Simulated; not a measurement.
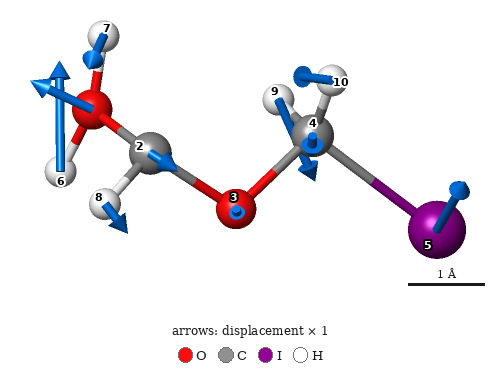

A relaxation of C2H5IO2. The starting structure is drawn; blue arrows show the displacements, at their true length. The two geometries are superimposed by the best rigid fit.

Style: ball-and-stick. Shown at a tilt.

The run was meant to prepare an end point of a later path (hydrogen shift) calculation, from a guessed geometry; whether the relaxed structure still is that end point isn't judged here.

Method: RKS BLYP-D4/def2-SVP.

Input
```yaml
crystal:
  periodic: [false, false, false]
  atoms:
    - { symbol: O, position_ang: [-0.443, -1.3856, 1.0136] }
    - { symbol: C, position_ang: [0.0304, -1.0771, -0.2824] }
    - { symbol: O, position_ang: [-0.3778, 0.22, -0.7259] }
    - { symbol: C, position_ang: [0.3732, 1.2472, 0.0446] }
    - { symbol: I, position_ang: [-0.2671, 3.0906, -0.8098] }
    - { symbol: H, position_ang: [-1.4389, -1.4914, 0.8579] }
    - { symbol: H, position_ang: [0.40559, -1.42219, 1.52217] }
    - { symbol: H, position_ang: [-0.3215, -1.7943, -0.9945] }
    - { symbol: H, position_ang: [-0.0118, 1.1982, 1.1375] }
    - { symbol: H, position_ang: [1.3885, 1.1155, 0.0177] }
basis:
  gaussian: { orbitals: def2-SVP }
hamiltonian:
  xc: blyp
  dispersion: d4
relax:
  f_tol: 0.02
  max_steps: 50
```

Command:
```bash
dft run input.yaml --threads 2 --pin off --max-ram 3072MiB --backend cpu --events-out ev --progress --plain --runs-dir out
```

Q: What happened in the run?

A: The energy falls by 2.713 eV in 23 accepted moves (25 points after the start). Largest force component: 4.8 eV/Å at the start, 0.015 eV/Å at the end. The line search rejected the trial steps at points 7, 13 of the run, counted from 0. H6 moves most after the best rigid fit: 1.48 Å. Largest moves by element: H 1.48 Å, I 1.28 Å, O 0.93 Å, C 0.47 Å. Some distances before and after: O1–C2 1.414 → 2.506 Å, C2–O3 1.430 → 1.322 Å, C4–H10 1.024 → 1.105 Å, C4–I5 2.130 → 2.204 Å. Bonds break: O1–C2 (1.41 → 2.51 Å). Among the angles between lasting bonds that change: H6–O1–H7 156.5° → 101.6°, C2–O3–C4 108.8° → 116.3°, O3–C4–I5 103.8° → 110.7°. Among other motions, groups turn about O3–C4 by about 70°. Cost: 58 s on 2 threads of Arm Neoverse V1, on a shared host, peak memory 0.14 GiB.
